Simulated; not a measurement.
Single-point calculation, with input and output: CdHg

The run: single-point calculation of CdHg (Cmmm, 2 atoms in the cell). Method and program: DFT, PBE, plane waves, PAW, spin-polarised.

Figures and captions count atoms from 1; the log counts them from 0 in places.

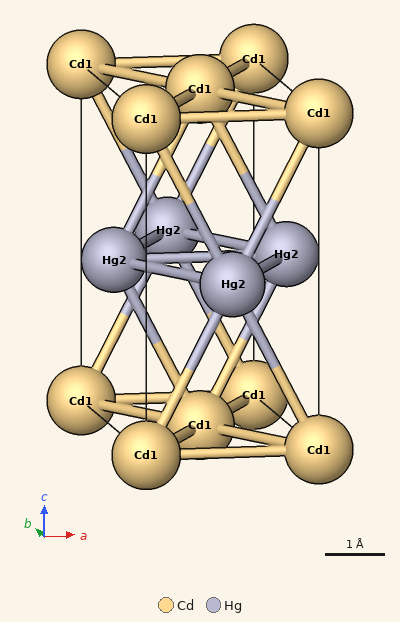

Figure 1. The input geometry (ball-and-stick view of the cell 2 times as large as that of the calculation, set on its symmetry axes, seen slightly off an axis; atoms are numbered from 1 in the order of the input). Near neighbours in the crystal (not all of them lie inside the picture): Cd has 6 Cd at 2.99 to 3.22 Å and 4 Hg at 3.26 Å; Hg has 4 Cd at 3.26 Å and 6 Hg at 2.99 to 3.22 Å.

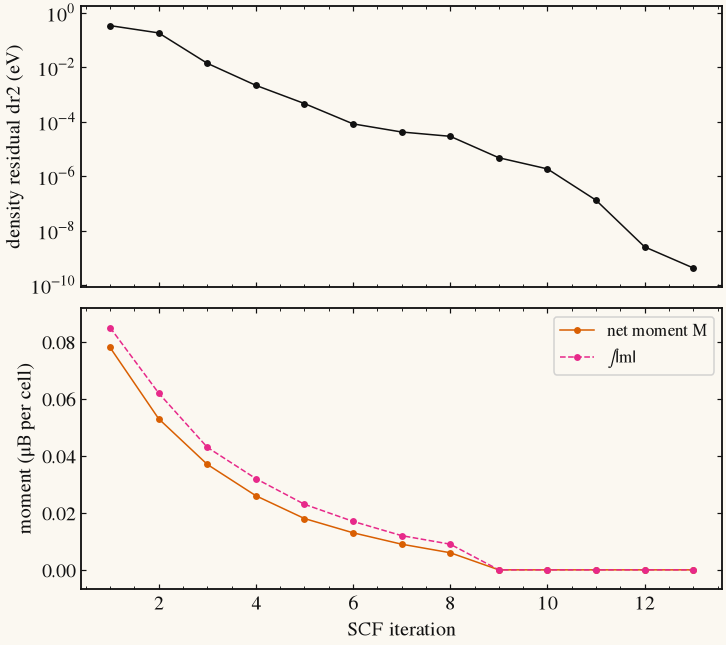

Figure 2. Convergence of the self-consistent field: density residual dr2 and magnetic moment against the SCF iteration. The residual falls at every step. The net moment stays at 0.0 μB per cell, and ∫|m| falls to zero.

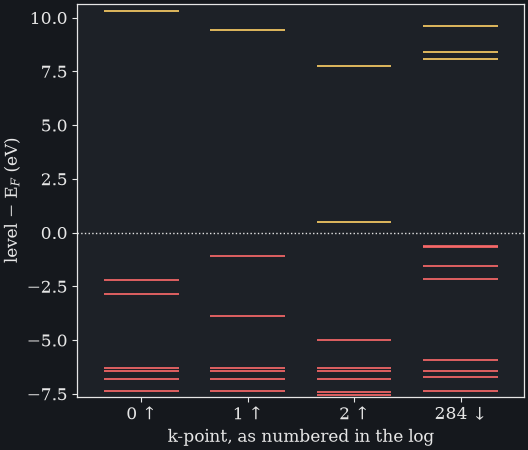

Figure 3. Kohn–Sham levels near the Fermi level (dotted) at the few k-points that the log prints; levels within 0.02 eV of each other stand side by side. The system is metallic on the full mesh.

The input and output of the run follow.

Input:
```yaml
crystal:
  lattice:
    - [1.4935752176, -2.8515609619, 0.0]
    - [1.4935752176, 2.8515609619, 0.0]
    - [0.0, 0.0, 5.7923916076]
  atoms:
    - { symbol: Cd, position: [0.0, 0.0, 0.0], spin: 1.0 }
    - { symbol: Hg, position: [0.5, 0.5, 0.5], spin: 1.0 }
basis:
  ecutwfc: 420
kpoints:
  mp_grid: { grid: [14, 14, 8] }
hamiltonian:
  xc: pbe
scf:
  occupations: { method: gaussian, width: 0.15 }
  algorithm: density_mixing
output:
  forces: true
  eigenvalues: true
  stress: true
magnetization:
  spin_polarized: true
```

Run as:
```bash
dft run input.yaml --threads 1 --pin off --max-ram 3072MiB --backend cpu --events-out ev --progress --plain --runs-dir out
```

What the program printed:
```
Engine: dft, x86_64-unknown-linux-gnu
Pseudopotentials: kind: paw
Pseudopotential: Cd, paw, valence charge 20, recommended cutoff 420 eV (normal), Cd.paw
Pseudopotential: Hg, paw, valence charge 20, recommended cutoff 420 eV (normal), Hg.paw
Functional definition: PBE
  parameter kappa = 0.804
  parameter beta = 0.06672455060314922
  exchange = pbe_x(kappa = kappa, mu = beta*pi^2/3)
  correlation = pbe_c(beta = beta)
Crystal: 2 atoms, lattice volume = 49.340 Å³
Basis set: ecut = 420 eV, 963 PW (Γ), exchange–correlation on 48×48×80 points (8 copies of the dense FFT grid, shifted against one another)
Bands: 26, of which v1, the nominal top of the filled ones, is band 20 counted from 1 (19 counted from 0)
Symmetry: 8 space group operations
Space group: Cmmm (ITA 65), of the structure as read, at distance tolerance 3.7e-5 Å
Magnetic group: BNS 65.481 (UNI 579), of the structure as read, at distance tolerance 3.7e-5 Å
k-points: 285 of 1568
Non-local potential: Cd, projectors of the file, l = 0: 3, l = 1: 2, l = 2: 2, l = 3: 1
Non-local potential: Hg, projectors of the file, l = 0: 3, l = 1: 2, l = 2: 2, l = 3: 1
PAW form: soft (Blöchl's): semilocal exchange-correlation on the pseudo side does not see the compensation charge
PAW one-centre angular grid: Cd, 590 points (default); XC on 64 Gauss nodes
PAW one-centre angular grid: Hg, 590 points (default); XC on 64 Gauss nodes
Initial density: superposition of atomic densities (chi_scale 0.1, normalization cell)
Starting moments: Σ|m| = 2 μB on 2 of 2 sites
Initial wavefunctions: pseudopotential atomic-orbital guess
Functional: x = pbe(κ = 0.804, μ = 0.2195149727645171), c = pbe(β = 0.06672455060314922)
iter 1 solved again at ethr=8.48e-4 eV; its pass at ethr=3.10e-3 eV (dr2=3.39e-1 eV) is discarded
SCF iter   1: F=—  HF=-22067.638969 eV  |F-HF|=—  |Δ(HF+E_count)|=         —  Δρ=6.52e-2 (↑6.52e-2 ↓4.75e-2)  dr2=3.39e-1  dr2_m=1.41e0  M=0.078 μB ∫|m|=0.085 μB  β_m=0.30  ethr=8.48e-4  ⟨swp⟩=1.0  Hψ=77548  notcnv=0
preconditioner: auto → Kerker (q_TF=auto, 2.635 Å⁻¹)  [metal: Δε(μ)=0.020 eV  Ē_g=13.220 eV  σ=0.150 eV  W_gap=0.08  n_scr=22 (ndim 8)  ℏωp=25.9 eV  f_vac=0.000  D(μ)=0.62/eV (n_scr^D=2)]
spin=Collinear: Kerker preconditioning applied to the charge; magnetization (m = ρ↑ − ρ↓) channel mixes plain (no charge-response kernel on spin).
SCF iter   2: F=—  HF=-22067.744373 eV  |F-HF|=—  |Δ(HF+E_count)|=   1.05e-1  Δρ=4.61e-2 (↑4.61e-2 ↓3.48e-2)  dr2=1.83e-1  dr2_m=7.22e-1  M=0.053 μB ∫|m|=0.062 μB  β_m=0.30  ethr=8.48e-4  ⟨swp⟩=1.0  Hψ=14820  notcnv=0
SCF iter   3: F=—  HF=-22067.776318 eV  |F-HF|=—  |Δ(HF+E_count)|=   3.19e-2  Δρ=3.03e-2 (↑2.72e-2 ↓3.03e-2)  dr2=1.40e-2  dr2_m=3.70e-1  M=0.037 μB ∫|m|=0.043 μB  β_m=0.30  ethr=4.56e-4  ⟨swp⟩=2.1  Hψ=24589  notcnv=0  defer=80
SCF iter   4: F=—  HF=-22067.817147 eV  |F-HF|=—  |Δ(HF+E_count)|=   4.08e-2  Δρ=2.05e-2 (↑2.04e-2 ↓2.05e-2)  dr2=2.17e-3  dr2_m=1.89e-1  M=0.026 μB ∫|m|=0.032 μB  β_m=0.30  ethr=3.50e-5  ⟨swp⟩=2.4  Hψ=27355  notcnv=0  defer=82
SCF iter   5: F=—  HF=-22067.837091 eV  |F-HF|=—  |Δ(HF+E_count)|=   1.99e-2  Δρ=1.47e-2 (↑1.47e-2 ↓1.46e-2)  dr2=4.65e-4  dr2_m=9.69e-2  M=0.018 μB ∫|m|=0.023 μB  β_m=0.30  ethr=5.42e-6  ⟨swp⟩=2.1  Hψ=22271  notcnv=0  defer=82
SCF iter   6: F=—  HF=-22067.846856 eV  |F-HF|=—  |Δ(HF+E_count)|=   9.77e-3  Δρ=1.05e-2 (↑1.05e-2 ↓1.05e-2)  dr2=8.34e-5  dr2_m=4.96e-2  M=0.013 μB ∫|m|=0.017 μB  β_m=0.30  ethr=1.16e-6  ⟨swp⟩=2.0  Hψ=21227  notcnv=0  defer=82
SCF iter   7: F=—  HF=-22067.851859 eV  |F-HF|=—  |Δ(HF+E_count)|=   5.00e-3  Δρ=7.51e-3 (↑7.51e-3 ↓7.48e-3)  dr2=4.19e-5  dr2_m=2.54e-2  M=0.009 μB ∫|m|=0.012 μB  β_m=0.30  ethr=2.09e-7  ⟨swp⟩=2.0  Hψ=21274  notcnv=0  defer=82
Mixer restart at iter 7: flushing history
spin-set hold released at iteration 7 (site moments contracting): the magnetisation degrees of freedom join the quasi-Newton model from the next iteration; the mixer history was flushed
SCF iter   8: F=—  HF=-22067.854387 eV  |F-HF|=—  |Δ(HF+E_count)|=   2.53e-3  Δρ=5.38e-3 (↑5.38e-3 ↓5.35e-3)  dr2=2.91e-5  dr2_m=1.30e-2  M=0.006 μB ∫|m|=0.009 μB  β_m=0.65  ethr=1.05e-7  ⟨swp⟩=2.0  Hψ=21105  notcnv=0  defer=82
SCF iter   9: F=—  HF=-22067.857021 eV  |F-HF|=—  |Δ(HF+E_count)|=   2.63e-3  Δρ=5.16e-5 (↑4.39e-5 ↓5.16e-5)  dr2=4.74e-6  dr2_m=5.22e-7  M=-0.000 μB ∫|m|=0.000 μB  β_m=0.82  ethr=7.26e-8  ⟨swp⟩=2.0  Hψ=25219  notcnv=0  defer=82
SCF iter  10: F=—  HF=-22067.857022 eV  |F-HF|=—  |Δ(HF+E_count)|=   1.13e-6  Δρ=2.49e-5 (↑2.12e-5 ↓2.49e-5)  dr2=1.85e-6  dr2_m=4.42e-8  M=-0.000 μB ∫|m|=0.000 μB  β_m=0.91  ethr=1.18e-8  ⟨swp⟩=1.2  Hψ=14117  notcnv=0  defer=82
SCF iter  11: F=—  HF=-22067.857022 eV  |F-HF|=—  |Δ(HF+E_count)|=   3.40e-7  Δρ=6.92e-6 (↑6.92e-6 ↓5.13e-6)  dr2=1.31e-7  dr2_m=4.04e-9  M=0.000 μB ∫|m|=0.000 μB  β_m=0.96  ethr=4.63e-9  ⟨swp⟩=2.0  Hψ=15586  notcnv=0  defer=82
SCF iter  12: F=—  HF=-22067.857022 eV  |F-HF|=—  |Δ(HF+E_count)|=   9.31e-9  Δρ=1.48e-6 (↑1.10e-6 ↓1.48e-6)  dr2=2.53e-9  dr2_m=7.73e-11  M=0.000 μB ∫|m|=0.000 μB  β_m=0.88  ethr=2.50e-10  ⟨swp⟩=7.4  Hψ=50523  notcnv=0
SCF iter  13: F=-22067.857022 eV  HF=-22067.857022 eV  |F-HF|=1.67e-10  |Δ(HF+E_count)|=  6.95e-10  Δρ=4.23e-7 (↑4.23e-7 ↓3.54e-7)  dr2=4.25e-10  dr2_m=1.33e-11  M=0.000 μB ∫|m|=0.000 μB  ethr=6.32e-12  ⟨swp⟩=3.0  Hψ=31241  notcnv=0
WARN: the starting moments were not kept: the SCF closed with an absolute magnetisation of 4.4e-6 μB, where they sum to 2 μB in size (2 sites). That is at most 0.1 of that sum. Measured as dr2_m measures the in/out step, that magnetisation stands 1.5e-12 eV from none, at or under the dr2_threshold of 1.0e-7 eV: it is no larger than a step whose dr2_m would equal this threshold. The system may hold no moment; this SCF shows only that its start led to no more than that. To try another start: raise the starting moments (crystal.atoms[].spin, magnetization.per_species, magnetization.initial_magnetization, or on a non-collinear deck that types none of these the spinor_matrix: blocks that start its atoms; where the total moment is fixed, keep their sum and leave initial_magnetization as it is; typed ones take the place of any that the run laid by itself, positive ones on a crystal's lanthanoids without a Hubbard term where scf.initial_density.shell_occupations: [] is typed) or, if the notice of its spin-set hold's release reads "site moments contracting" or "site moments show no strong build", lengthen the hold (scf.mixing.spin_hold: { on: { confirm: 4 } }). Each may lead to a state that holds a moment. A second SCF, from the converged charge density, with the starting moments and any scf.initial_density.shell_occupations laid on it anew, would have followed, and was not run: the deck does not ask for one (magnetization.retry_lost_moments is false, the default). To let it run, set magnetization.retry_lost_moments: true and run the deck again, where that key's refused combinations let it; where memory then withholds it, that run's warning says so.
SCF 1 converged in 13 iterations: F = -22067.857022 eV  dr2 = 4.25e-10
  greatest PAW one-centre occupation: 1.000 electrons in one spin orbital (limit 2), on the Hg atom at site 1 (counted from 0), in its partial waves of l = 0
SCF converged after 13 iterations
Magnetization: 0.0000 μB (20.0000 up, 20.0000 down)
Absolute magnetization: 0.0000 μB (∫|ρ↑−ρ↓|, with the PAW one-centre terms)
Spin contamination: 0.0000 ħ² per cell (⟨S²⟩ above its minimum at these occupations)
Per-site moments (μB) at R_I (Å): [(2.079231029918811e-7, 1.23219955452), (-2.2260255740108639e-7, 1.23219955452)]
Free energy (F): -22067.857022 eV
Harris-Foulkes:  -22067.857022 eV  (|F-HF|=1.67e-10)
Internal energy: -22067.850801 eV  (E = F + TS)
E sigma→0 (E₀):  -22067.853912 eV
Entropy (-TS):   -0.006221 eV (-3.111 meV/atom)
Fermi energy:    13.230316 eV
--- Per-component energies (eV) ---
  E_band       = -839.823134
  E_kinetic    = 1108.565071
  E_local      = -5757.360089  (includes V_loc(G=0)·N_el)
  E_nonlocal   = 104.244198
  E_hartree    = 2585.043562
  E_xc         = -397.402607
  E_vxc        = -484.213545  (∫ρ·V_xc dr)
  E_paw        = -14027.012199  (= ΣΔE_a)
  E_vpaw       = -981.146470  (= ΣTr[D̂ρ^β])
  E_aug_tail   = 0.000969  (compensation charges beyond the density's cutoff)
  E_ewald      = -5683.929706
  E_smearing   = -0.006221  (= −TS)
  E_closure    = -0.000000  (closes the sum)
  Σ components = -22067.857022   (vs F -22067.857022, Δ=0.00e0)
--- Forces (eV/Å), atoms counted from 1 ---
  atom   1  Cd     0.00000000    -0.00000000     0.00000000
  atom   2  Hg     0.00000000     0.00000000     0.00000000
  max |Σ_I F_I| component: 1.91e-31 eV/Å
--- Stress (GPa, compression-positive) ---
        0.056163      -0.000000       0.000000
       -0.000000       0.074203      -0.000000
        0.000000      -0.000000      -0.068726
  P = ⅓ Tr σ = 0.0205 GPa (0.205 kbar)
--- Band table (eV; the first three rows and the last of 570) ---
  k-point 0 ↑: bands = ["-101.7463", "-89.5769", "-50.6317", "-50.6199", "-50.6060", "-50.1877", "-50.1738", "-50.1603", "3.9490", "4.1693", "4.5776", "4.5990", "4.7840", "4.8396", "5.5001", "5.8461", "6.4359", "6.8128", "6.9539", "10.3607", "11.0115", "23.5332", "24.0848", "26.8176", "26.8457", "28.0591"]
  k-point 1 ↑: bands = ["-101.7463", "-89.5769", "-50.6317", "-50.6199", "-50.6060", "-50.1877", "-50.1738", "-50.1603", "3.9565", "4.1785", "4.5778", "4.6332", "4.7851", "4.8441", "5.5367", "5.8446", "6.4356", "6.8108", "6.9467", "9.3604", "12.1622", "22.6764", "24.1861", "26.8759", "26.9509", "28.3813"]
  k-point 2 ↑: bands = ["-101.7463", "-89.5769", "-50.6316", "-50.6199", "-50.6060", "-50.1878", "-50.1738", "-50.1603", "3.9724", "4.1975", "4.5783", "4.7194", "4.7876", "4.8551", "5.6752", "5.8411", "6.4350", "6.8059", "6.9292", "8.2553", "13.7185", "20.9663", "24.4848", "26.8248", "27.3440", "27.8676"]
  k-point 284 ↓: bands = ["-101.7456", "-89.5758", "-50.6391", "-50.6297", "-50.6100", "-50.1887", "-50.1853", "-50.1797", "3.7944", "4.2863", "4.7167", "4.7996", "5.0148", "5.0926", "5.8734", "6.5139", "6.7766", "7.3066", "11.0646", "11.6719", "12.5677", "12.6070", "21.3251", "21.6179", "22.8590", "23.9327"]
```

Results in brief:

```csv
quantity,value
outcome,converged
space group (tolerance 0.01 Å),Cmmm (65)
electrons treated,40
free energy,−22067.8570 eV
Fermi energy,13.230 eV
gap on the k-point mesh,none (metallic)
net moment of the cell,0.00 μB
integrated absolute moment,0.00 μB
pressure,0.02 GPa
largest force (length of the vector),under 0.001 eV/Å
hardware,"1 thread of Intel Xeon (Granite Rapids), 64 GiB of memory available, shared host"
wall time,21 s
peak memory,0.76 GiB
```

Settings chosen away from the usual ones: scf.algorithm set to density_mixing; magnetization set to {"spin_polarized": true}; scf.occupations.width set to 0.15 (from 0.1). The program warns: some starting moments were not kept. Spin–orbit coupling is left out, which matters for Hg.
